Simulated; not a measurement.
# As: a trial structure relaxed

The task: take a trial cell of As to zero force and stress.

Computed with an electronic-structure code (DFT PBE+D3(BJ), scalar-relativistic, plane waves, PAW, unless a step's input says otherwise).

2 further runs of the same task are left out: 1 that didn't finish, 1 set aside as unsound or not needed.

## Step 1: The starting structure

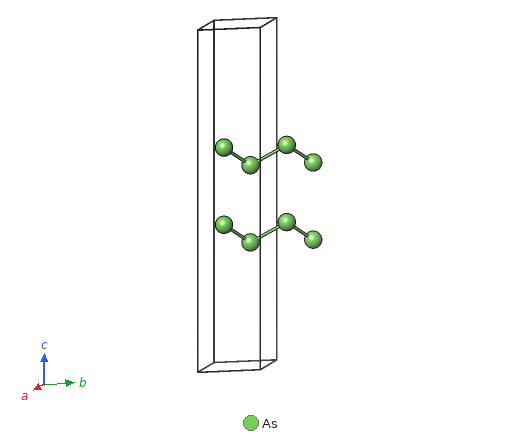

Start, viewed slightly off an axis; arsenic green. 1×2×1 cells are drawn.

As a file:

```cif
data_structure
_symmetry_space_group_name_H-M 'P-3m1'
_symmetry_Int_Tables_number 164
_cell_length_a 3.7595
_cell_length_b 3.7595
_cell_length_c 20.0000
_cell_angle_alpha 90.000
_cell_angle_beta 90.000
_cell_angle_gamma 120.000
_cell_volume 244.81
loop_
_atom_site_label
_atom_site_type_symbol
_atom_site_symmetry_multiplicity
_atom_site_Wyckoff_symbol
_atom_site_fract_x
_atom_site_fract_y
_atom_site_fract_z
_atom_site_occupancy
As1 As 2 d 0.66667 0.33333 0.41900 1
As2 As 2 d 0.33333 0.66667 0.35534 1
```

The cell is invented: sheets of the As type as a bilayer. The dimensions are guesses.

It is a sheet, periodic along a and b, with vacuum along c; volumes and pressures of the box carry no meaning, and space groups named for it are those of the box.

## Step 2: A first look at the guess

Input file input.yaml:

```yaml
crystal:
  lattice:
    - [3.759499, 0.0, 0.0]
    - [-1.879749, 3.255822, 0.0]
    - [0.0, 0.0, 20.0]
  atoms:
    - { symbol: As, position: [0.66666667, 0.33333333, 0.419] }
    - { symbol: As, position: [0.33333333, 0.66666667, 0.35534286] }
    - { symbol: As, position: [0.33333333, 0.66666667, 0.581] }
    - { symbol: As, position: [0.66666667, 0.33333333, 0.64465714] }
  periodic: [true, true, false]
basis:
  ecutwfc: 420
kpoints:
  mp_grid: { grid: [6, 6, 1] }
hamiltonian:
  xc: pbe
  dispersion: d3bj
scf:
  occupations: { method: gaussian, width: 0.1 }
  lower_state_search: "off"
output:
  forces: true
  stress: true
  eigenvalues: true
```

The run is started by

```
dft run input.yaml --threads 1 --pin off --max-ram 2048MiB --backend cpu --events-out ev --progress --plain --runs-dir out
```

Output (excerpt; [...] marks lines left out):

```text
[...]
SCF converged after 7 iterations
Free energy (F): -19425.328798 eV
[...]
E sigma→0 (E₀):  -19425.328252 eV
Entropy (-TS):   -0.001092 eV (-0.273 meV/atom)
Fermi energy:    -4.737812 eV
[...]
--- Forces (eV/Å), atoms counted from 1 ---
  atom   1  As     0.00000000     0.00000000     0.86102850
  atom   2  As     0.00000000    -0.00000000    -0.72810908
  atom   3  As    -0.00000000    -0.00000000    -0.86102850
  atom   4  As    -0.00000000     0.00000000     0.72810908
[...]
--- 2D stress c σ (N/m, compression-positive) ---
       -3.692799      -0.000000       0.000000
       -0.000000      -3.692799       0.000000
        0.000000       0.000000       0.000000
  P = ½ c Tr σ = -3.6928 N/m
--- Band table (eV; the first three rows and the last of 7) ---
[...]
```

Run time: 7.7 s. Hardware: 1 thread of Arm Neoverse V1, shared host; peak memory 0.55 GiB.

The probe gives largest force 0.86 eV/Å, gap on this mesh 0.27 eV. A cheap, loose relaxation comes first.

(Part 1 of 3 ends here.)
